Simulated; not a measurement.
## HfSeS monolayer, Janus: energy less the reference against strain, fitted and tested on a withheld row

System: HfSeS monolayer, Janus, 1 Hf, 1 S and 1 Se in the cell.

Method: DFT LDA, scalar-relativistic, plane waves, PAW; PAW set soft_1. Settings shared by all rows: cutoff 420 eV. The width is clamped, so the contraction across the strain that a free sheet shows is left out. Spin-orbit coupling is left out, which can matter for the heavy elements here. The starting cell was built on a prototype and not taken from a measurement. The PAW files were made for PBE; the program adapts parts of them to the functional of the run, but their partial waves stay those of PBE, an approximation that was not tested in this session. Only the zone centre was solved, so an instability at another wavevector cannot show here.

Energies are extrapolated to zero smearing, and E0 is that at rest; the cell is clamped and the atoms are relaxed.

Results; the value marked ? is withheld:

| strain (%) | energy less the reference (meV/atom) |
| --- | --- |
| -3 | 8.84 |
| -2 | 3.88 |
| -1 | 0.96 |
| 0 | 0.00 |
| 1 | 0.93 |
| 2 | 3.67 |
| 3 | 8.14 |
| 4 | ? |
| 5 | 21.95 |

Q: Fit the rows given and predict the energy less the reference at strain = 4 %.

**Law.** Counted from rest, the energy starts with the square of the strain, and a cubic term holds the first anharmonic part. In symbols, E = c2 x² + c3 x³, x in %, with energy less the reference in meV/atom.

**Fit.** Least squares on 7 rows gives c2 = 0.9433 and c3 = -0.013052.

| strain (%) | computed | fit | computed − fit |
| --- | --- | --- | --- |
| -3 | 8.84 | 8.842 | -0.002 |
| -2 | 3.88 | 3.878 | 0.002 |
| -1 | 0.96 | 0.956 | 0.004 |
| 1 | 0.93 | 0.930 | 0.000 |
| 2 | 3.67 | 3.669 | 0.001 |
| 3 | 8.14 | 8.137 | 0.003 |
| 5 | 21.95 | 21.951 | -0.001 |

The cubic term is negative, so stretching costs less than compression of the same size.

**Prediction.** At strain = 4 % the law predicts 14.257 meV/atom. The computed value is 14.27 meV/atom, 0.013 above the prediction. The row lies between fitted rows, so this is an interpolation. The miss is 5.7 times the rms residual of the fit, 0.002.

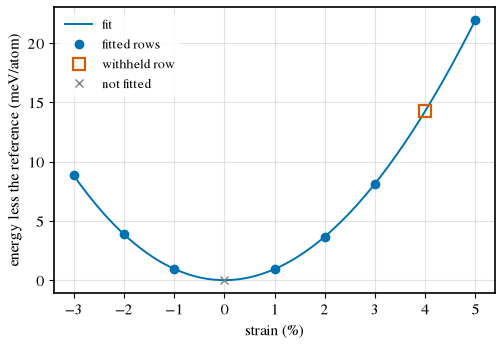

The rows, the fitted law and the withheld row.

Wall times in the study that this comes from, which may hold more runs than are used here (LDA, HfSeS, 3 atoms, cutoff 420 eV), all on 8 threads of Arm Neoverse V1, shared host:

| run | k-mesh | runs | wall time |
| --- | --- | --- | --- |
| cell relaxation | 6×6×1 | 1 | 8.2 s |
| cell relaxation | 12×12×1 | 2 | 9.1 to 24 s each |
| DFPT phonons | 12×12×1 | 9 | 59 to 87 s each |
| relaxation of atoms | 12×12×1 | 8 | 32 to 42 s each |

[Hosts, paths, dates, database ids (printed as entryN), source tags and the programs' standing remarks are cut or masked in the printed files.]
